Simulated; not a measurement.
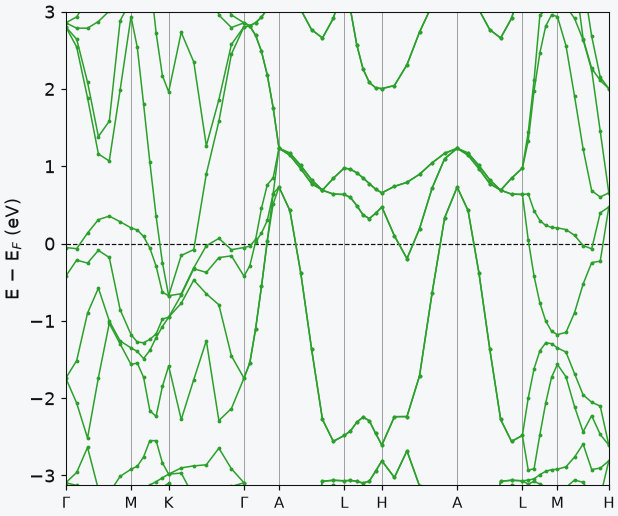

Band structure. Energies are counted from the Fermi level. The path runs straight from each named point to the next. The path has few k points, so lines between them are rough.

Which Bravais lattice do the labels of the path belong to?

Answer. A hexagonal (primitive) lattice: the path Γ–M–K–Γ–A–L–H–A–L–M–H runs through the special points of its Brillouin zone.

Calculation on TaNi, space group P6_3/mmc (No. 194), 4 atoms in the cell, a structure borrowed from another compound.

Level of theory: DFT with PBE, PAW plane waves, no spin polarisation, 12×12×7 k mesh.

Is there a gap at the Fermi level?

Answer. A metal: bands cross the Fermi level along this path.

Which levels at H lie nearest to the Fermi level?

Answer. At H the nearest levels lie 2.61 eV below and 0.47 eV above the Fermi level.

The run has no spin polarisation, so a magnetic state may lie lower. The structure was built from a prototype or by substitution, so it need not be a known phase. The cell is at 124 GPa in this functional. Spin-orbit coupling is left out, which matters for Ta.

Run time: the run behind this (4 atoms in its input) needed 78 s of wall time on one thread (processor not recorded). The program was a development build.
